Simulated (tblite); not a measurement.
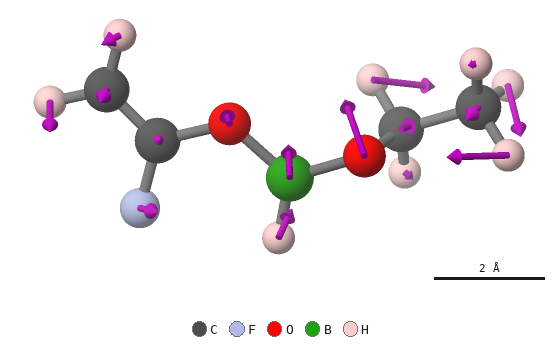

A relaxation of C$_{4}$H$_{8}$BFO$_{2}$. The starting structure is drawn; purple arrows show the displacements, at their true length. The two geometries are superimposed by the best rigid fit.

Style: ball-and-stick. Shown face on.

Theory: GFN2-xTB geometry optimisation, gas phase (tblite 0.8.0). 

Describe the change and its energy.

Answer. The atom that moves furthest after the best rigid fit is an O atom (1.67 Å). Largest moves by element: O 1.67 Å, H 1.42 Å, B 0.90 Å, F 0.62 Å, C 0.54 Å. Some distances before and after: B–O 1.475 → 1.335 Å, B–O 1.482 → 1.370 Å, C–O 1.398 → 1.322 Å, C–H 1.125 → 1.095 Å. Bond angles that change, for instance: B–O–C 108.4° → 123.8°, C–C–O 119.6° → 125.7°, F–C–O 120.5° → 115.0°. Groups turn about B–O by about 90°, C–O by about 75°. Over 119 geometry steps the energy falls by 28.5 kcal/mol.

Timing: the GFN2-xTB geometry optimisation behind this (16 atoms in its input) needed 1.6 s of wall time on one thread of AMD EPYC, with a peak memory of 0.18 GiB. The host was shared with other jobs, which can slow a run.
